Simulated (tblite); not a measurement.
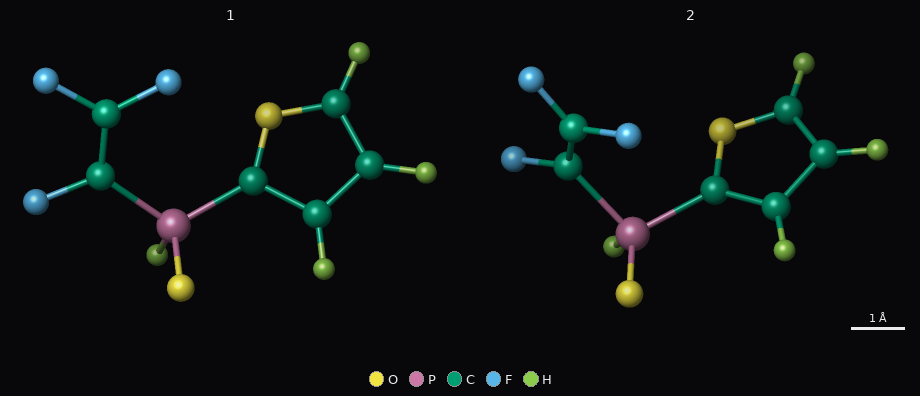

Two geometries of C$_{6}$H$_{4}$F$_{3}$O$_{2}$P, drawn at one scale. One is the start of a relaxation, the other its converged end. Style: ball-and-stick. Shown at a tilt.

Computed with GFN2-xTB geometry optimisation, gas phase in tblite. 

### Which of the two is the end point?

Structure 2 is the relaxed one. The largest move after the best rigid fit is that of an F atom, 1.32 Å. Largest moves by element: F 1.32 Å, H 0.83 Å, O 0.60 Å, C 0.45 Å, P 0.16 Å. Among the contacts that change: O–P 1.524 → 1.457 Å, C–P 1.780 → 1.839 Å, C–F 1.377 → 1.318 Å, C–O 1.306 → 1.352 Å. Bond angles that change, for instance: P–C–O 132.4° → 119.9°, C–C–F 117.7° → 128.7°, O–P–H 105.3° → 115.9°. Groups turn about C–P by about 35°, C–P by about 25°. The energy falls by 85.3 kJ/mol in 100 geometry steps.
